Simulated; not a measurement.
# H4Si: test of scalar relativity, by script

Aim: a test of scalar relativity, for H4Si, run from a script.

Computed with the Python package of the program. The levels of theory stand in the script.

### Step 1. The structure

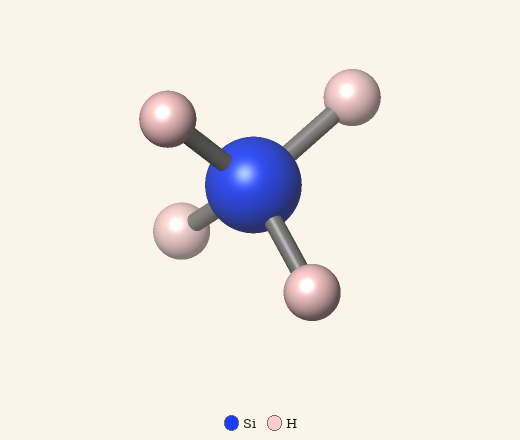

The structure that the script starts from, seen from a chosen angle (silicon blue, hydrogen pink).

The script holds or builds the structure itself.

### Step 2. The script

Input file x2c.py:

```python
from dataclasses import dataclass

import dft as az
import numpy as np


@dataclass(frozen=True)
class RunConfig:
    functional: str = "B3LYP"


cfg = RunConfig()

mol = (
    az.Crystal.molecule()
    .atom("Si", (-2e-05, 0.00027, -0.00078))
    .atom("H", (0.95125, -0.67731, 0.87641))
    .atom("H", (-1.30898, 0.0442, 0.64596))
    .atom("H", (-0.10316, -0.72917, -1.26215))
    .atom("H", (0.46091, 1.36202, -0.25944))
)

model = (
    mol.calculation()
    .functional(cfg.functional)
    .accuracy("high")
    .forces()
)
sets = {"none": "cc-pVTZ", "scalar": "cc-pVTZ-DK"}
found = {kind: model.basis(gaussian=basis).pseudopotentials(relativity=kind).run(threads=1, backend="cpu").report for kind, basis in sets.items()}
for kind, each in found.items():
    dipole = 4.803205 * np.linalg.norm(each["charge_distribution"]["dipole_moment_e_ang"])
    print(f"{kind:7s} E = {each['free_energy_ev']:.4f} eV  dipole {dipole:.3f} D  largest force component {np.abs(each['forces_ev_ang']).max():.4f} eV/A")
print(f"relativity lowers the total energy by {found['none']['free_energy_ev'] - found['scalar']['free_energy_ev']:.3f} eV")
```

### Step 3. The input behind the calls

The engine receives this input (first run):

```yaml
crystal:
  periodic: [false, false, false]
  atoms:
    - { symbol: Si, position_ang: [-2.0e-05, 0.00027, -0.00078] }
    - { symbol: H, position_ang: [0.95125, -0.67731, 0.87641] }
    - { symbol: H, position_ang: [-1.30898, 0.0442, 0.64596] }
    - { symbol: H, position_ang: [-0.10316, -0.72917, -1.26215] }
    - { symbol: H, position_ang: [0.46091, 1.36202, -0.25944] }
accuracy: high
basis:
  gaussian:
    orbitals: cc-pVTZ
hamiltonian:
  xc: b3lyp
  pseudopotentials:
    relativity: none
output:
  forces: true
```

### Step 4. The run

On the command line:

```console
$ python x2c.py
```

The log of the run:

```text
none    E = -7943.4846 eV  dipole 0.004 D  largest force component 0.3918 eV/A
scalar  E = -7960.0228 eV  dipole 0.004 D  largest force component 0.3819 eV/A
relativity lowers the total energy by 16.538 eV
```

It took 9.2 s on 1 thread of Arm Neoverse V1, shared host; peak memory 0.27 GiB.

### Step 5. What changed from run to run

The engine's inputs for the other runs:

Run 2, against run 1:

```diff
@@ -12 +12 @@
-    orbitals: cc-pVTZ
+    orbitals: cc-pVTZ-DK
@@ -16 +16 @@
-    relativity: none
+    relativity: scalar
```

### Step 6. Run by run

One row for each of the 2 runs:

```
run       basis  relativity  energy (eV)  SCF cycles  CPU time (s)
  1     cc-pVTZ        none   -7943.4846          14           4.3
  2  cc-pVTZ-DK      scalar   -7960.0228          14           4.3
```

### Step 7. What came out

| quantity | value |
| --- | --- |
| relativistic lowering of the total energy | 16.538 eV |
| runs compared | 2 |

**Reading.** The total moves by -16.5 eV, nearly all in the cores, and the dipole from 0.00 to 0.00 D. Caveats:
- The geometry is a force-field or estimated start, not a minimum of this method. The basis set changes with the Hamiltonian (a set recontracted for scalar relativity), and most of the change in the total lies in the cores.
- b3lyp holds the VWN-RPA fit, as in Gaussian; the form of ORCA and Turbomole is b3lyp5.
